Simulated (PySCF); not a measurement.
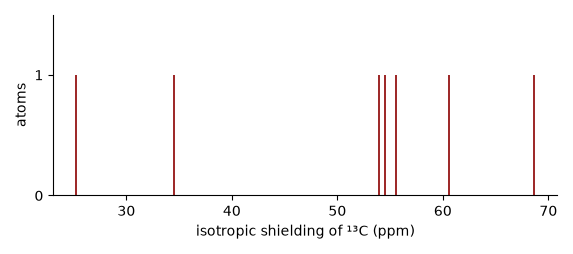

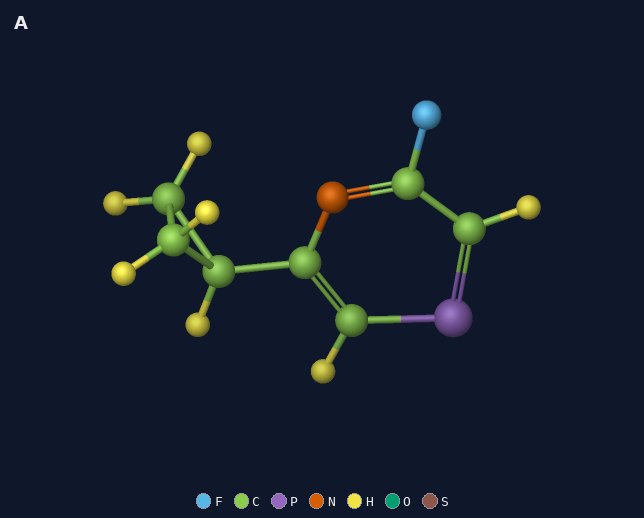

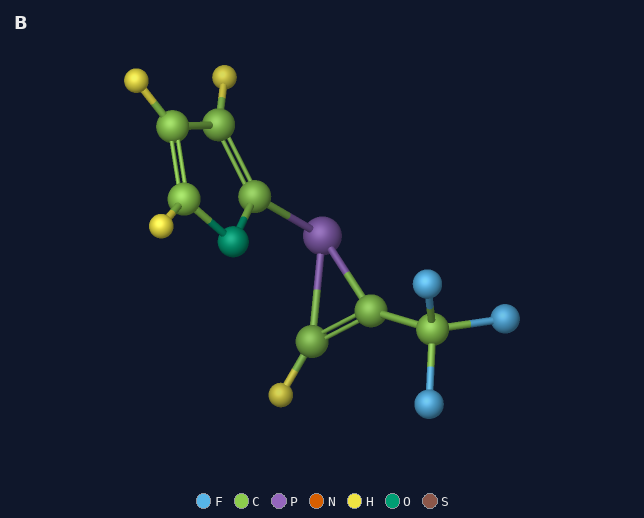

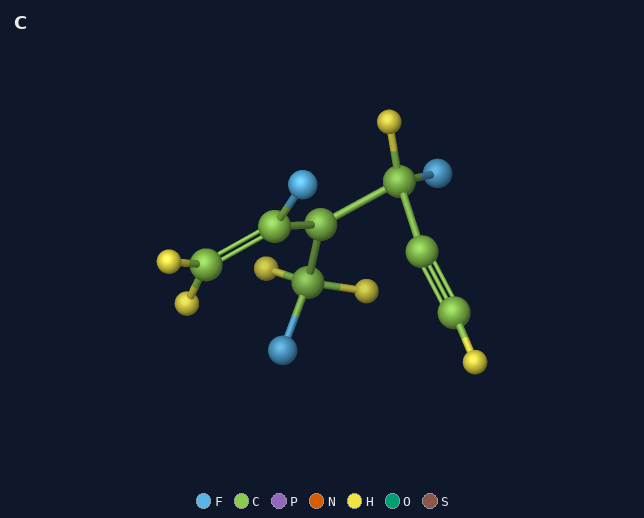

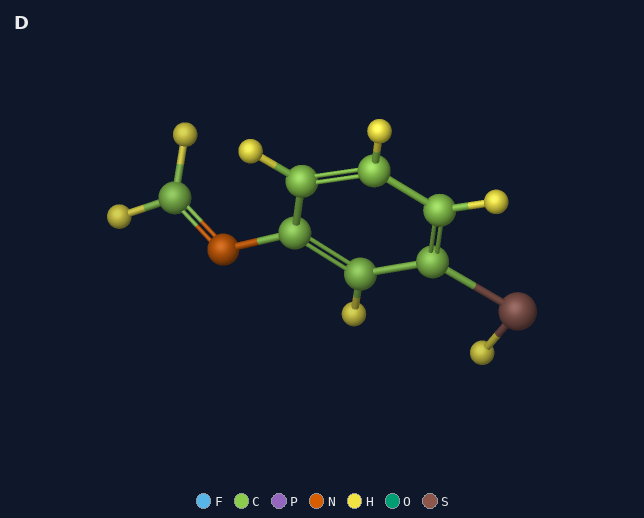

The sticks are computed shieldings of one of the molecules, for one fixed geometry (GFN2-xTB) with near-equal lines merged to their mean. Low shielding means a high chemical shift. Method: GIAO PBE0/pcSseg-1 NMR shielding, non-relativistic, gas phase (PySCF 2.14.0).

Which molecule gives this pattern?

Answer. B, `FC(F)(F)C1=CP1c1ccco1`. Its 7 C atoms give lines at 25.2, 34.5, 53.9, 54.5, 55.6, 60.5, 68.7 ppm.

The geometry is semi-empirical. Around P such bond lengths and angles can be off by a tenth of an ångström or more and by several degrees, and values that hang on the shape move with them.

Time and hardware: 4 timed runs behind this (PBE0/pcSseg-1 NMR shielding; inputs of 16 to 17 atoms) needed 89 s to 2.1 min of wall time each, on one thread (processor not recorded).
